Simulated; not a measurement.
Geometry relaxation, with input and output: N$_{2}$O (charge +1)

N$_{2}$O, charge +1, multiplicity 2, computed with UKS PBE0-D4/def2-TZVPP.

Figures and captions count atoms from 1; the log counts them from 0 in places.

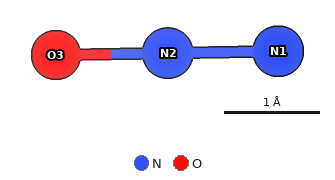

Fig. 1: The input geometry (ball-and-stick view, seen at a tilt; atoms are numbered from 1 in the order of the input).

The input
```yaml
crystal:
  periodic: [false, false, false]
  atoms:
    - { symbol: "N", position_ang: [0.0, 0.0, -1.17148815] }
    - { symbol: "N", position_ang: [0.0, 0.0, -0.00473904] }
    - { symbol: O, position_ang: [0.0, 0.0, 1.17621719] }
magnetization:
  spin_polarized: true
  initial_magnetization: 1
total_charge: 1
basis:
  gaussian: { orbitals: def2-TZVPP }
hamiltonian:
  xc: pbe0
  dispersion: d4
relax:
  f_tol: 0.002
  max_steps: 150
```

Machine: 2 threads of Intel Xeon @ 2.50GHz (Skylake/Cascade Lake), 189 GiB of memory available, shared host.

Launched with:
```bash
dft run input.yaml --threads 2 --pin off --max-ram 5120MiB --backend cpu --events-out ev --progress --plain --runs-dir out
```

What the program printed
```
The last accepted step is kept in [file] (removed where the run ends without a failure and the disk answers)
Engine: dft, x86_64-unknown-linux-gnu
Functional definition: PBE0
  parameter a = 0.25
  parameter kappa = 0.804
  parameter beta = 0.06672455060314922
  exchange = (1 - a)*pbe_x(kappa = kappa, mu = beta*pi^2/3) + a*exact_x
  correlation = pbe_c(beta = beta)
461 factors; their error is unknown
mean field evaluation 1: about -5006.3643 eV, gradient 2.7e1 eV
mean field evaluation 2: about -5000.8370 eV, gradient 4.6e1 eV
mean field evaluation 4: about -5008.7894 eV, gradient 2.7e0 eV
mean field evaluation 8: about -5008.8333 eV, gradient 1.1e-1 eV
mean field evaluation 16: about -5008.8581 eV, gradient 5.4e-4 eV
mean field -5008.85811507 eV, -184.0721406027 hartree, gradient 1.9e-5 eV, S^2 0.779583; 0 other end points of the search recorded, 0 dependent functions left out
the calculation of the forces begins
reference -5008.85812715 eV, -184.0721410469 hartree; 11, 10 occupied and 82, 83 virtual orbitals, 461 factors
relax step   1: F+E_penalty+E_count = -5008.87468878 eV  Δ(F+E_penalty+E_count) = +0.000e0 eV  max|allowed force component| = 3.091e0 eV/Å  Δτ_max = 0.0000 Å  (35 SCF iters, accepted)
these checks for a lower state are left out or cut short: starts, cluster_reference, orbital_swaps, neighbouring_geometries, increment
461 factors; their error is unknown
mean field -5008.91261665 eV, -184.0741434988 hartree, gradient 1.1e-5 eV, S^2 0.776065; 0 other end points of the search recorded, 0 dependent functions left out
the calculation of the forces begins
reference -5008.91262860 eV, -184.0741439382 hartree; 11, 10 occupied and 82, 83 virtual orbitals, 461 factors
relax step   2: F+E_penalty+E_count = -5008.92921649 eV  Δ(F+E_penalty+E_count) = -5.453e-2 eV  max|allowed force component| = 7.190e-1 eV/Å  Δτ_max = 0.0210 Å  (41 SCF iters, accepted)
these checks for a lower state are left out or cut short: starts, cluster_reference, orbital_swaps, neighbouring_geometries, increment
461 factors; their error is unknown
mean field evaluation 32: about -5008.9146 eV, gradient 7.9e-5 eV
mean field -5008.91462099 eV, -184.0742171570 hartree, gradient 2.4e-5 eV, S^2 0.775482; 0 other end points of the search recorded, 0 dependent functions left out
the calculation of the forces begins
reference -5008.91463292 eV, -184.0742175955 hartree; 11, 10 occupied and 82, 83 virtual orbitals, 461 factors
relax step   3: F+E_penalty+E_count = -5008.93122398 eV  Δ(F+E_penalty+E_count) = -2.007e-3 eV  max|allowed force component| = 2.381e-1 eV/Å  Δτ_max = 0.0035 Å  (38 SCF iters, accepted)
these checks for a lower state are left out or cut short: starts, cluster_reference, orbital_swaps, neighbouring_geometries, increment
461 factors; their error is unknown
mean field -5008.91510107 eV, -184.0742347998 hartree, gradient 2.5e-5 eV, S^2 0.775503; 0 other end points of the search recorded, 0 dependent functions left out
the calculation of the forces begins
reference -5008.91511301 eV, -184.0742352383 hartree; 11, 10 occupied and 82, 83 virtual orbitals, 461 factors
relax step   4: F+E_penalty+E_count = -5008.93170193 eV  Δ(F+E_penalty+E_count) = -4.780e-4 eV  max|allowed force component| = 8.649e-3 eV/Å  Δτ_max = 0.0025 Å  (37 SCF iters, accepted)
these checks for a lower state are left out or cut short: starts, cluster_reference, orbital_swaps, neighbouring_geometries, increment
461 factors; their error is unknown
mean field -5008.91510141 eV, -184.0742348121 hartree, gradient 2.4e-5 eV, S^2 0.775496; 0 other end points of the search recorded, 0 dependent functions left out
the calculation of the forces begins
reference -5008.91511334 eV, -184.0742352506 hartree; 11, 10 occupied and 82, 83 virtual orbitals, 461 factors
relax step   5: F+E_penalty+E_count = -5008.93170242 eV  Δ(F+E_penalty+E_count) = -4.865e-7 eV  max|allowed force component| = 4.605e-3 eV/Å  Δτ_max = 0.0001 Å  (38 SCF iters, accepted)
these checks for a lower state are left out or cut short: starts, cluster_reference, orbital_swaps, neighbouring_geometries, increment
461 factors; their error is unknown
mean field -5008.91510167 eV, -184.0742348218 hartree, gradient 2.4e-5 eV, S^2 0.775501; 0 other end points of the search recorded, 0 dependent functions left out
the calculation of the forces begins
reference -5008.91511360 eV, -184.0742352603 hartree; 11, 10 occupied and 82, 83 virtual orbitals, 461 factors
relax step   6: F+E_penalty+E_count = -5008.93170262 eV  Δ(F+E_penalty+E_count) = -2.001e-7 eV  max|allowed force component| = 3.671e-5 eV/Å  Δτ_max = 0.0001 Å  (39 SCF iters, accepted)
461 factors; their error is unknown
mean field evaluation 64: about -5008.9151 eV, gradient 8.1e-5 eV
```

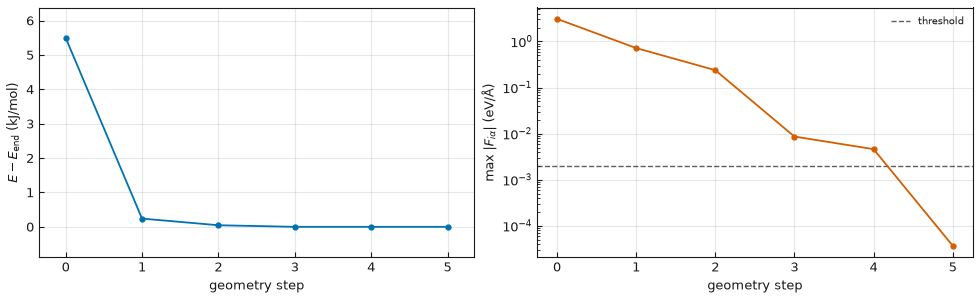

Fig. 2: Progress of the relaxation, step by step (the first geometry is step 0 here and step 1 in the log).

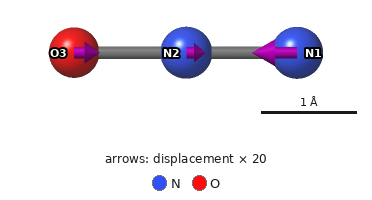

Fig. 3: The starting structure with the displacements as pink arrows, magnified 20 times (ball-and-stick view, seen on its broad side). The two geometries are laid on each other by the best rigid fit. The atom that moves furthest after the best rigid fit is N1 (0.024 Å). Largest moves by element: N 0.024 Å, O 0.014 Å. Among the contacts that change: N1–N2 1.167 → 1.133 Å. After 5 geometry steps the energy has fallen by 5.50 kJ/mol. The largest force component goes from 3.1 to under 0.0001 eV/Å. (Atoms are counted from 1 in the order of the input.)

```
mean field -5008.91510167 eV, -184.0742348218 hartree, gradient 2.4e-5 eV, S^2 0.775501; 1 other end points of the search recorded, 0 dependent functions left out
the calculation of the forces begins
reference -5008.91511360 eV, -184.0742352603 hartree; 11, 10 occupied and 82, 83 virtual orbitals, 461 factors
Total energy: -5008.93171455 eV, -184.0748453340 hartree
Atom 0 at    -0.000000     0.000000    -1.147637 Å, force    -0.000000     0.000000     0.000037 eV/Å
Atom 1 at     0.000000    -0.000000    -0.014961 Å, force     0.000000    -0.000000    -0.000035 eV/Å
Atom 2 at    -0.000000     0.000000     1.162589 Å, force    -0.000000     0.000000    -0.000002 eV/Å
Dipole moment:     0.000000     0.000000    -0.026074 e Å
```

Trajectory as extended XYZ (Å, eV, eV/Å), 6 frames, from step=1 to step=6
```
3
Properties=species:S:1:pos:R:3:forces:R:3 step=1 energy=-5008.87469
N     0.0000    0.0000   -1.1715    0.0000   0.0000   3.0910
N     0.0000    0.0000   -0.0047    0.0000   0.0000  -2.0351
O     0.0000    0.0000    1.1762    0.0000   0.0000  -1.0559
3
Properties=species:S:1:pos:R:3:forces:R:3 step=2 energy=-5008.92922
N     0.0000    0.0000   -1.1505    0.0000   0.0000   0.5635
N     0.0000    0.0000   -0.0107    0.0000   0.0000  -0.7190
O     0.0000    0.0000    1.1612    0.0000   0.0000   0.1555
3
Properties=species:S:1:pos:R:3:forces:R:3 step=3 energy=-5008.93122
N     0.0000    0.0000   -1.1470    0.0000   0.0000   0.0170
N     0.0000    0.0000   -0.0131    0.0000   0.0000  -0.2381
O     0.0000    0.0000    1.1602    0.0000   0.0000   0.2211
3
Properties=species:S:1:pos:R:3:forces:R:3 step=4 energy=-5008.93170
N     0.0000    0.0000   -1.1477    0.0000   0.0000   0.0010
N     0.0000    0.0000   -0.0150    0.0000   0.0000   0.0077
O     0.0000    0.0000    1.1627    0.0000   0.0000  -0.0086
3
Properties=species:S:1:pos:R:3:forces:R:3 step=5 energy=-5008.93170
N     0.0000    0.0000   -1.1476    0.0000   0.0000  -0.0046
N     0.0000    0.0000   -0.0150    0.0000   0.0000   0.0003
O     0.0000    0.0000    1.1625    0.0000   0.0000   0.0043
3
Properties=species:S:1:pos:R:3:forces:R:3 step=6 energy=-5008.93170
N     0.0000    0.0000   -1.1476    0.0000   0.0000   0.0000
N     0.0000    0.0000   -0.0150    0.0000   0.0000   0.0000
O     0.0000    0.0000    1.1626    0.0000   0.0000   0.0000
```

Summary

| quantity | value |
| --- | --- |
| outcome | converged |
| total energy | −5008.9317 eV |
| mean-field energy | −5008.9151 eV |
| ⟨S²⟩ | 0.776 |
| SCF solution under orbital rotations | stable |
| largest force (length of the vector) at the end | under 0.001 eV/Å |
| wall time | 96 s (CPU time 36 s; the host was busy) |
| peak memory | 0.15 GiB |
